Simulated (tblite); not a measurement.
**Frequency calculation, with input and output: CH₂BF₂O₂Si**

The run: frequency calculation of CH₂BF₂O₂Si, multiplicity 2, SMILES O=[C]O[SiH2]B(F)F. Method and program: GFN2-xTB harmonic vibrations, gas phase (tblite 0.8.0).

It belongs to a series of runs on one base structure; here: H removed from acyl C.

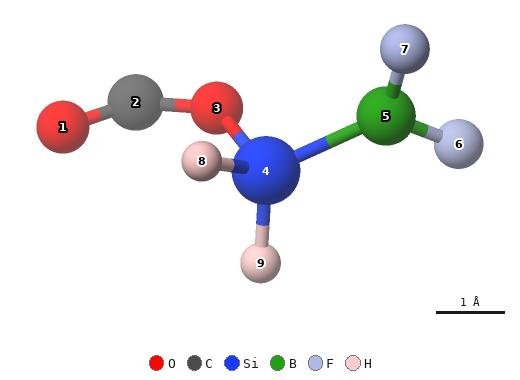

Fig. 1: The structure (ball-and-stick view, seen at a tilt; atoms are numbered from 1 in the order of the input). Bond lengths as drawn: B–F 1.32 Å, B–Si 1.96 Å, C–O 1.18 to 1.26 Å, H–Si 1.46 Å and O–Si 1.76 Å.

## Input file
```
{"job": {"kind": "ir", "xc": "GFN2-xTB", "basis": "xTB"}, "charge": 0, "multiplicity": 2}
O     -3.152885    -0.170079    -0.278795
C     -2.233145     0.304938    -0.855092
O     -0.980089     0.352097    -0.781199
Si     0.131132    -0.475542     0.309440
B      1.808823     0.518403     0.101137
F      2.734767     0.214528    -0.792719
F      2.168394     1.538231     0.862404
H     -0.539841    -0.429599     1.608470
H      0.076406    -1.846982    -0.198825
```

The first line tells a small driver script what to run in tblite; the rest is the geometry in Å.

Command:
```bash
OMP_NUM_THREADS=1 python <driver script> task.json out
```

## The program's output
```
mode    cm-1     km/mol
  1     -13.1      2.83
  2      22.1      0.27
  3      78.2      6.05
  4     118.3      4.98
  5     182.9      1.97
  6     276.8     61.67
  7     334.3      5.00
  8     365.7     36.47
  9     442.3     31.01
 10     476.9     80.25
 11     553.6    105.45
 12     590.7     11.88
 13     604.6     28.82
 14     716.0     66.85
 15     796.9    220.86
 16    1083.3    722.99
 17    1222.3    294.32
 18    1225.4    304.05
 19    1954.0    982.39
 20    2272.8    382.55
 21    2292.1    107.62
```

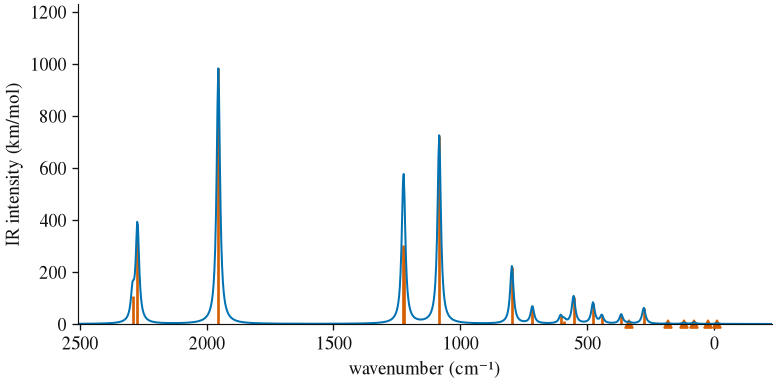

Fig. 2: Harmonic infrared spectrum, unscaled: sticks (degenerate modes added up, dark ones marked on the axis) with a Lorentzian envelope of 16 cm⁻¹ full width, scaled to the tallest stick; imaginary modes are drawn at negative wavenumbers. 21 modes from 13i to 2292 cm⁻¹, 1 imaginary beyond 8i (13i cm⁻¹): not a clean minimum; so soft a mode can be a shallow saddle, an incomplete relaxation or noise of the force constants. The strongest line is at 1954 cm⁻¹ (982 km/mol).

## Results in brief

| quantity | value |
| --- | --- |
| outcome | converged |
| total energy | −647.1691 eV |
| zero-point energy | 22.3150 kcal/mol |
| hardware | 1 CPU thread, shared host |
| peak memory | 0.18 GiB |

The GFN2-xTB harmonic vibrations run behind this (9 atoms in its input) needed 0.22 s on one thread of Intel Xeon Platinum 8581C. The machine was shared with other jobs.
